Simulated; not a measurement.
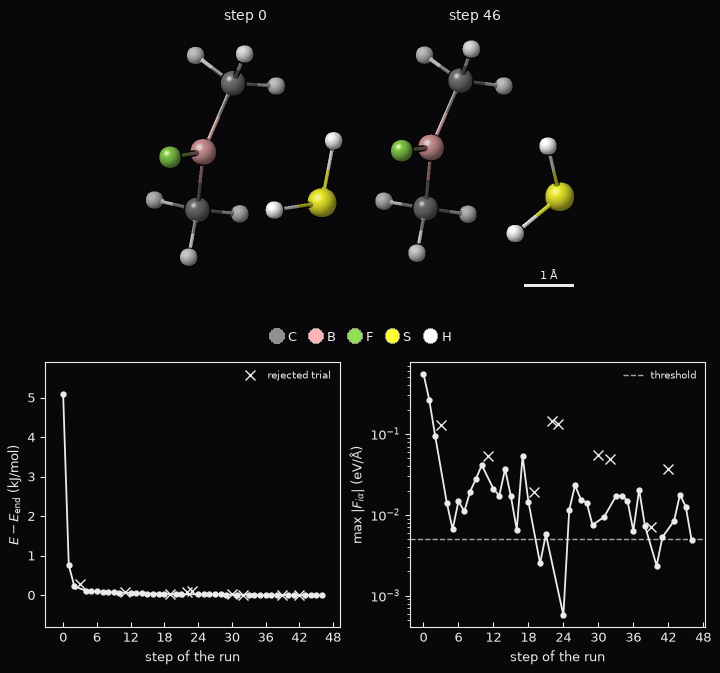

First and last geometry of a relaxation of C2H8BFS, with the history of the run. The picture is a ball-and-stick view, seen from a free direction.

The start comes from PBE-D4/def2-SVP.

These are results of an electronic-structure code, RKS PBE0-D4/def2-TZVP, not measurements.

The input:
```yaml
crystal:
  periodic: [false, false, false]
  atoms:
    - {symbol: C, position_ang: [-1.636973, -0.348209, -0.260494]}
    - {symbol: B, position_ang: [-0.102026, -0.194641, -0.583065]}
    - {symbol: C, position_ang: [1.031963, -1.135884, -0.018155]}
    - {symbol: F, position_ang: [0.240263, 0.640767, -1.600433]}
    - {symbol: S, position_ang: [0.408672, 2.075126, 1.342793]}
    - {symbol: H, position_ang: [-1.832651, -0.638398, 0.790154]}
    - {symbol: H, position_ang: [-2.036073, -1.171153, -0.897713]}
    - {symbol: H, position_ang: [-2.224792, 0.558422, -0.505732]}
    - {symbol: H, position_ang: [0.873544, -1.422195, 1.040088]}
    - {symbol: H, position_ang: [2.050451, -0.715620, -0.139402]}
    - {symbol: H, position_ang: [1.006838, -2.082258, -0.606806]}
    - {symbol: H, position_ang: [1.722744, 1.720758, 1.325536]}
    - {symbol: H, position_ang: [0.518338, 2.678586, 0.128029]}
basis:
  gaussian: {orbitals: def2-TZVP}
hamiltonian: {xc: pbe0, dispersion: d4}
relax: {f_tol: 0.005, max_steps: 150}
```

Launched with:
```bash
dft run in.yaml --threads 4 --pin off --events-out ev --progress --plain --max-ram 10444MiB
```

> What do the curves and the structures tell?

It converged. The energy falls by 5.09 kJ/mol in 37 accepted moves (46 points after the start). Largest force component: 0.55 eV/Å at the start, 0.0049 eV/Å at the end. The line search rejected the trial steps at points 3, 11, 19, 22, 23, 30, 32, 39 and more of the run, counted from 0. The forces were under the threshold at step 20 (counted from 0), but the run went on from there. H13 moves most after the best rigid fit: 0.62 Å. By element the largest moves are H 0.62 Å, S 0.22 Å, F 0.15 Å, C 0.12 Å, B 0.10 Å. Some distances before and after: S5–H12 1.361 → 1.342 Å, B2–F4 1.360 → 1.343 Å, C1–H7 1.115 → 1.098 Å, C1–H6 1.107 → 1.092 Å. The run took 2.1 min on 4 threads of Arm Neoverse V2, with other jobs on the host.

```csv
step,"E − E(0), kJ/mol","largest force component, eV/Å",note
0,0.00,0.5549,
1,-4.34,0.2623,
2,-4.87,0.0951,
3,-4.82,0.1289,rejected
4,-4.98,0.0141,
5,-4.98,0.0066,
6,-5.00,0.0148,
7,-5.00,0.0110,
8,-5.01,0.0194,
9,-5.02,0.0279,
10,-5.02,0.0413,
12,-5.03,0.0210,
14,-5.05,0.0368,
16,-5.05,0.0066,
18,-5.06,0.0146,
19,-5.06,0.0195,rejected
21,-5.07,0.0057,
23,-4.97,0.1333,rejected
25,-5.07,0.0114,
27,-5.07,0.0154,
29,-5.08,0.0075,
31,-5.08,0.0095,
33,-5.08,0.0169,
35,-5.08,0.0150,
37,-5.09,0.0205,
38,-5.09,0.0073,
40,-5.09,0.0024,
42,-5.09,0.0365,rejected
44,-5.09,0.0178,
46,-5.09,0.0049,
```

Limits of the set-up: the start holds two separate molecules, 2.7 Å apart at their closest, whose relative position is a soft coordinate.
